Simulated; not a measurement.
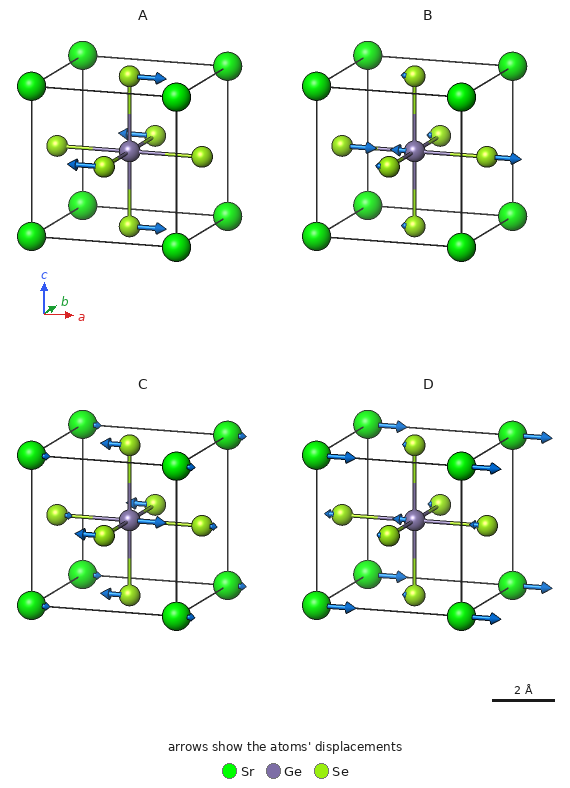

Four optical modes of solid SrGeSe$_{3}$ (a generated structure) at a fixed volume at the zone centre, in no order (one member of each degenerate set). The blue arrows give the relative displacements of the atoms. Style: ball-and-stick. Shown: the cell of the calculation, slightly off an axis. Only the shorter bonds are drawn.

Theory: DFT LDA, scalar-relativistic, plane waves, PAW. Set-up: plane-wave cutoff 420 eV; k-point mesh 8 × 8 × 8; occupations fermi dirac; smearing width 0.15 eV; no spin polarisation.

The frequencies depend somewhat on the k-mesh and the smearing.

**Rank the modes by frequency, softest first.**

C (69i cm⁻¹), A (30i cm⁻¹), D (31 cm⁻¹), B (197 cm⁻¹). C, T₁u: All motion is along a; the kinetic energy is shared as Se 54 %, Ge 42 %, Sr 4 %. A, T₂u: The Sr and Ge atoms stay at rest; all motion is along a; atoms of one kind move against one another, with no net shift of their sublattice. D, T₁u: All motion is along a; the kinetic energy is shared as Sr 74 %, Ge 15 %, Se 11 %. B, T₁u: The Sr atoms stay at rest; all motion is along a; it stretches the shortest Ge–Se bonds (2.48 Å); the kinetic energy is shared as Se 76 %, Ge 24 %. The crystal is metallic in this run.

Cost: the LDA phonon run behind this took 21 min of wall time on one thread (processor not recorded). Command: `dft run input.yaml --threads 1 --pin off --max-ram 1280MiB --backend cpu --events-out ev --progress --plain --runs-dir out`. The program was a development build.
